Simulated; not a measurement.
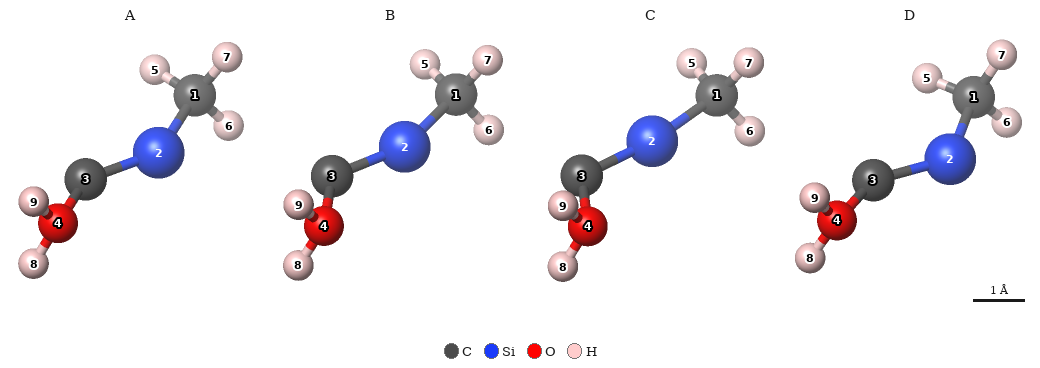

4 geometries from one relaxation of C₂H₅OSi (charge +1), in shuffled order. A ball-and-stick model, seen from a free direction.

The run prepares the start of a later molecular dynamics calculation, from a guessed geometry.

Computed with UKS PBE0-D4/def2-SVP. Settings: collinear spin; force threshold 0.02 eV/Å; at most 40 steps.

> Put them in the order of the run, from the start to the converged end.

C, B, A, D. They are steps 0, 2, 4, 10, at +0.741 eV, +0.326 eV, +0.057 eV relative to the last. The energy falls by 0.741 eV in 8 accepted moves (10 points after the start). The largest force component goes from 2.2 to 0.016 eV/Å. The line search rejected the trial steps at points 6, 8 of the run, counted from 0. The atom that moves furthest after the best rigid fit is Si2 (0.89 Å). Largest moves by element: Si 0.89 Å, C 0.63 Å, H 0.63 Å, O 0.28 Å. Near-neighbour distances that change, for instance: C3–O4 1.509 → 1.390 Å, Si2–C3 1.727 → 1.660 Å, C1–Si2 1.867 → 1.860 Å, C1–H5 1.093 → 1.099 Å. Among the angles between lasting bonds that change: C1–Si2–C3 169.4° → 128.7°, Si2–C3–O4 122.2° → 145.3°, C3–O4–H9 105.1° → 117.5°. The run took 84 s on 2 threads of Arm Neoverse N1, with other jobs on the host, peak memory 0.22 GiB.
